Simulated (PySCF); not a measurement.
# CH$_{14}$OSi$_{5}$ (SMILES C[SiH2]O[SiH2][SiH]([SiH3])[SiH3]): what the fields show

```csv
atom,x (Å),y (Å),z (Å)
C,2.5451,-1.6300,0.6031
Si,2.7916,0.1409,-0.0160
O,1.3179,0.8046,-0.1151
Si,0.2595,1.9371,-0.6218
Si,-1.6952,0.7005,-0.7351
Si,-3.0946,0.9473,1.1143
Si,-1.2953,-1.5383,-1.2461
H,1.9382,-2.2107,-0.0883
H,2.0532,-1.6568,1.5719
H,3.5012,-2.1339,0.7037
H,3.5776,0.9533,0.9149
H,3.3810,0.1658,-1.3586
H,0.3321,3.0087,0.3815
H,0.7935,2.5059,-1.8650
H,-2.4822,1.2701,-1.8625
H,-2.6036,0.2631,2.3167
H,-4.4371,0.4099,0.8725
H,-3.2918,2.3468,1.5046
H,-0.3434,-1.7446,-2.3435
H,-2.5085,-2.2768,-1.6180
H,-0.7480,-2.2459,-0.0824
```

Geometry: GFN2-xTB.

Computed with PBE0/pcSseg-1, SCF density, gas phase, non-relativistic (PySCF).

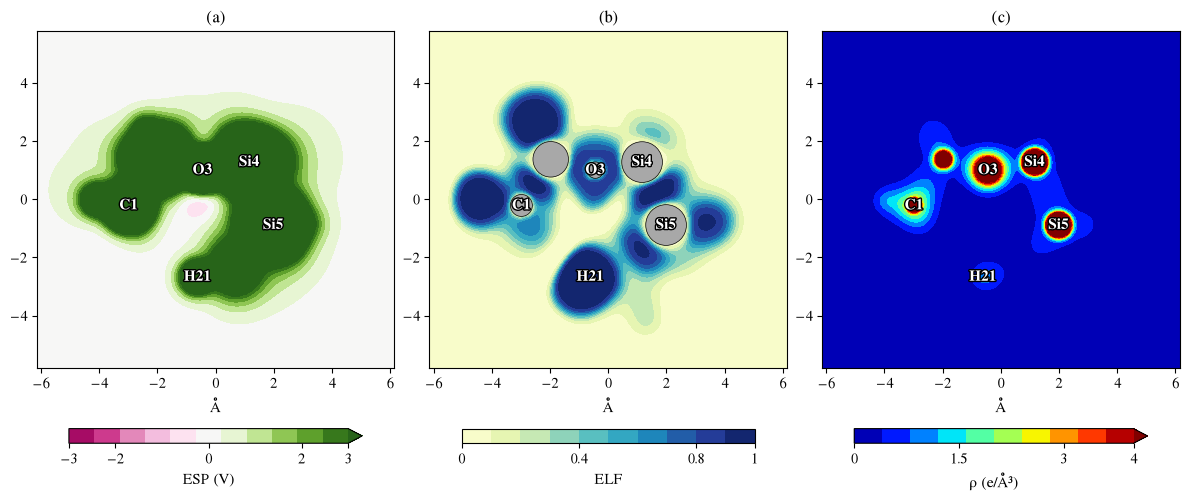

Figure 1. (a) molecular electrostatic potential; (b) electron localisation function; (c) total electron density on the plane of atoms O3, Si4 and Si5. Grey discs cover the atomic cores in the ELF map.

What does the map show?

The section cuts through C, O, Si and H sites.
Si–O (1.63 Å): ρ is about 1.1 e/Å³ halfway; the ELF peaks at about 0.85 between the atoms, as expected for a shared but strongly polarised pair.
Si–Si (2.32 Å): ρ is about 0.66 e/Å³ halfway; the ELF peaks at about 1 between the atoms: a shared electron pair.
In this plane, outside the dense part of the molecule, the potential is most negative (−0.6 V) near O3.

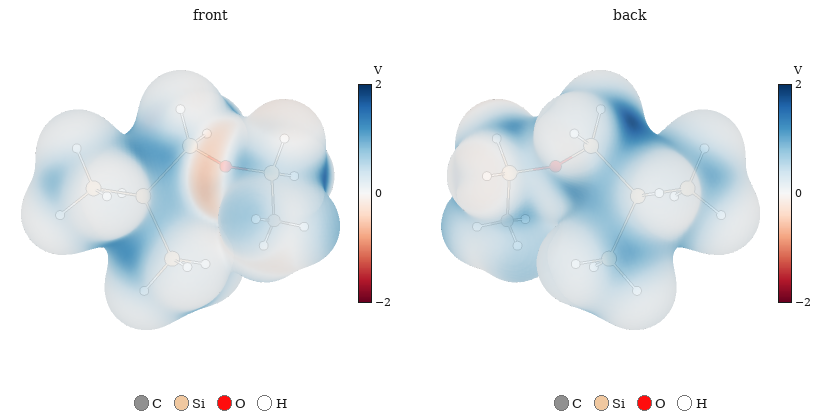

Figure 2. The molecular electrostatic potential painted on the density surface at 0.002 e/bohr³, seen from the front and from behind; red is negative and blue positive.

Which sites attract a positive test charge, and which a negative one?

A positive charge is drawn to the negative regions and a negative charge to the positive ones. The most negative region (about −0.4 V, or −9 kcal/mol for a unit charge) lies over O3, the most positive (about +1.5 V, or +35 kcal/mol for a unit charge) over Si2 and Si4.

What dipole moment does the calculation give?

Its dipole moment is 0.41 D.

Timing: the PBE0/pcSseg-1 NMR shielding run behind this (21 atoms in its input) took 2.6 min of wall time on one thread of Intel Xeon at 2.5 GHz, with a peak memory of 1 GiB. The host was shared, so the time is rough.
